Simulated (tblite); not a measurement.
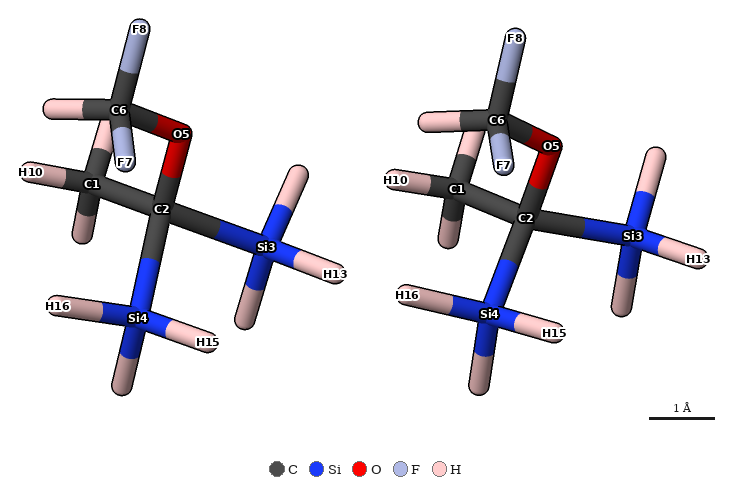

Two geometries of C$_{3}$H$_{10}$F$_{2}$OSi$_{2}$, drawn at one scale. One is the start of a relaxation, the other its converged end. Style: stick. Shown from a free direction.

All numbers below come from tblite, GFN2-xTB geometry optimisation, gas phase. 

**Which geometry has the lower energy?**

The right one is the relaxed one. Over 73 geometry steps the energy falls by 49.6 kJ/mol. The atom that moves furthest after the best rigid fit is an H atom (0.37 Å). By element the largest moves are H 0.37 Å, F 0.27 Å, C 0.26 Å, Si 0.23 Å, O 0.21 Å. Some distances before and after: C–O 1.415 → 1.329 Å, C–Si 1.995 → 1.925 Å, H–Si 1.499 → 1.466 Å, C–C 1.559 → 1.526 Å. Among the angles between lasting bonds that change: Si–C–Si 96.6° → 113.6°, Si–C–O 109.5° → 98.6°, Si–C–O 119.6° → 110.8°.

The GFN2-xTB geometry optimisation behind this (18 atoms in its input) took 0.96 s (wall time) on one thread of Arm Neoverse N1, with a peak memory of 0.18 GiB. The host was shared with other jobs.
